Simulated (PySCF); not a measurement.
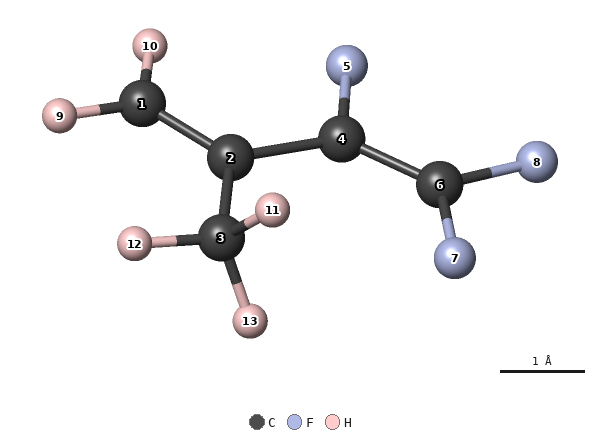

The input geometry (ball-and-stick view, seen at a tilt; atoms are numbered from 1 in the order of the input). Bond lengths as drawn: C–C 1.33 to 1.50 Å, C–F 1.33 to 1.35 Å and C–H 1.08 to 1.09 Å.

## C5H5F3: NMR shielding calculation

System: C5H5F3.
Method: GIAO PBE0/6-31G* NMR shielding, non-relativistic, gas phase (PySCF 2.14.0).

Some settings of this run were made unusual or wrong on purpose. The geometry comes from this level: GFN2-xTB. Figures and captions count atoms from 1; the log counts them from 0 in places.

### Log
```
final grid: 117712 points
cycle   1  E = -492.1525659002  dE =  1.446e+00  |g| = 1.178e+00  |ddm| = 3.391e+00
cycle   2  E = -492.4395816472  dE = -2.870e-01  |g| = 4.581e-01  |ddm| = 9.323e-01
cycle   3  E = -492.4738115557  dE = -3.423e-02  |g| = 1.602e-01  |ddm| = 2.916e-01
cycle   4  E = -492.4800245409  dE = -6.213e-03  |g| = 6.998e-02  |ddm| = 1.344e-01
cycle   5  E = -492.4815360461  dE = -1.512e-03  |g| = 3.099e-02  |ddm| = 7.146e-02
cycle   6  E = -492.4819665638  dE = -4.305e-04  |g| = 1.686e-02  |ddm| = 4.429e-02
cycle   7  E = -492.4821257143  dE = -1.592e-04  |g| = 1.039e-02  |ddm| = 2.810e-02
cycle   8  E = -492.4821937394  dE = -6.803e-05  |g| = 6.948e-03  |ddm| = 1.803e-02
cycle   9  E = -492.4822252053  dE = -3.147e-05  |g| = 4.825e-03  |ddm| = 1.197e-02
cycle  10  E = -492.4822407720  dE = -1.557e-05  |g| = 3.675e-03  |ddm| = 8.044e-03
cycle  11  E = -492.4822492388  dE = -8.467e-06  |g| = 2.871e-03  |ddm| = 5.366e-03
cycle  12  E = -492.4822538234  dE = -4.585e-06  |g| = 2.392e-03  |ddm| = 3.797e-03
cycle  13  E = -492.4822566962  dE = -2.873e-06  |g| = 1.871e-03  |ddm| = 2.641e-03
cycle  14  E = -492.4822582600  dE = -1.564e-06  |g| = 1.548e-03  |ddm| = 1.928e-03
cycle  15  E = -492.4822591880  dE = -9.280e-07  |g| = 1.325e-03  |ddm| = 1.408e-03
cycle  16  E = -492.4822597772  dE = -5.892e-07  |g| = 1.109e-03  |ddm| = 1.028e-03
cycle  17  E = -492.4822601492  dE = -3.720e-07  |g| = 9.181e-04  |ddm| = 7.615e-04
cycle  18  E = -492.4822603886  dE = -2.393e-07  |g| = 7.508e-04  |ddm| = 5.776e-04
cycle  19  E = -492.4822605392  dE = -1.507e-07  |g| = 6.096e-04  |ddm| = 4.393e-04
cycle  20  E = -492.4822606337  dE = -9.447e-08  |g| = 5.013e-04  |ddm| = 3.340e-04
cycle  21  E = -492.4822606941  dE = -6.044e-08  |g| = 4.128e-04  |ddm| = 2.611e-04
cycle  22  E = -492.4822607337  dE = -3.959e-08  |g| = 3.341e-04  |ddm| = 2.026e-04
cycle  23  E = -492.4822607593  dE = -2.558e-08  |g| = 2.694e-04  |ddm| = 1.604e-04
cycle  24  E = -492.4822607755  dE = -1.617e-08  |g| = 2.195e-04  |ddm| = 1.250e-04
cycle  25  E = -492.4822607860  dE = -1.055e-08  |g| = 1.779e-04  |ddm| = 9.927e-05
cycle  26  E = -492.4822607928  dE = -6.848e-09  |g| = 1.442e-04  |ddm| = 7.946e-05
cycle  27  E = -492.4822607973  dE = -4.421e-09  |g| = 1.172e-04  |ddm| = 6.380e-05
cycle  28  E = -492.4822608001  dE = -2.855e-09  |g| = 9.464e-05  |ddm| = 4.997e-05
cycle  29  E = -492.4822608020  dE = -1.843e-09  |g| = 7.701e-05  |ddm| = 4.021e-05
cycle  30  E = -492.4822608032  dE = -1.210e-09  |g| = 6.245e-05  |ddm| = 3.204e-05
cycle  31  E = -492.4822608040  dE = -7.860e-10  |g| = 5.041e-05  |ddm| = 2.558e-05
cycle  32  E = -492.4822608045  dE = -5.092e-10  |g| = 4.059e-05  |ddm| = 2.055e-05
cycle  33  E = -492.4822608048  dE = -3.374e-10  |g| = 3.246e-05  |ddm| = 1.646e-05
cycle  34  E = -492.4822608050  dE = -2.144e-10  |g| = 2.589e-05  |ddm| = 1.321e-05
level shift removed, Fock matrix diagonalised once more
converged SCF energy = -492.4822608050

GIAO shielding tensors (ppm)
atom      isotropic    diamagn.    paramagn.     s11        s22        s33       span
  0 C       85.152     258.881    -173.728     -3.495     88.422    170.529    174.024
  1 C       70.005     251.040    -181.036    -31.991     75.293    166.711    198.702
  2 C      175.675     252.522     -76.847    163.591    171.819    191.615     28.025
  3 C       67.592     248.680    -181.088     41.977     58.597    102.203     60.226
  4 F      377.301     470.528     -93.227    325.362    381.488    425.053     99.692
  5 C       41.753     250.858    -209.104     -3.265     53.800     74.725     77.990
  6 F      301.492     476.996    -175.504    288.245    302.186    314.046     25.800
  7 F      287.882     467.273    -179.391    273.240    290.528    299.879     26.639
  8 H       27.349      31.259      -3.910     24.977     26.104     30.966      5.989
  9 H       27.055      31.275      -4.220     24.767     24.977     31.422      6.655
 10 H       30.437      31.154      -0.717     26.344     29.939     35.027      8.683
 11 H       30.558      30.958      -0.400     26.213     29.951     35.512      9.299
 12 H       30.435      31.155      -0.720     26.334     29.949     35.023      8.689
```

This output came from the following input.

### Input file
```
{"job": {"kind": "nmr", "xc": "PBE0", "basis": "6-31G*", "pop": true, "scf": {"level_shift": 0.9, "max_cycle": 84}}, "charge": 0, "multiplicity": 1}
C     -1.367942     0.965112    -0.861515
C     -0.491498     0.221384    -0.186793
C     -0.905755    -0.789254     0.837086
C      0.935674     0.382724    -0.440451
F      1.272058     1.305223    -1.369423
C      1.962212    -0.260324     0.123637
F      1.871833    -1.201969     1.053729
F      3.234724    -0.037916    -0.177727
H     -2.425142     0.865723    -0.693032
H     -1.058949     1.688596    -1.595404
H     -0.480390    -0.550431     1.809809
H     -1.988064    -0.804560     0.923769
H     -0.563148    -1.783822     0.558588
```

The first line tells a small driver script what to run in PySCF; the rest is the geometry in Å.

Run as:
```bash
OMP_NUM_THREADS=1 python <driver script> task.json out
```

### What the run reported

| quantity | value |
| --- | --- |
| outcome | converged |
| total energy | −492.482261 hartree |
| HOMO | −6.47 eV |
| LUMO | −0.48 eV |
| dipole moment | 1.60 D |
| isotropic shielding, C | 41.8 to 175.7 ppm |
| isotropic shielding, F | 287.9 to 377.3 ppm |
| isotropic shielding, H | 27.1 to 30.6 ppm |
| hardware | 1 CPU thread, shared host |
| wall time | 13 s |
| peak memory | 0.6 GiB |

### What went wrong

Some settings of this run were drawn to be unusual or wrong. It converged; results that depend on the unusual settings are not reference values.

Hardware used: one thread of AMD EPYC 9R45. The machine was shared with other jobs.
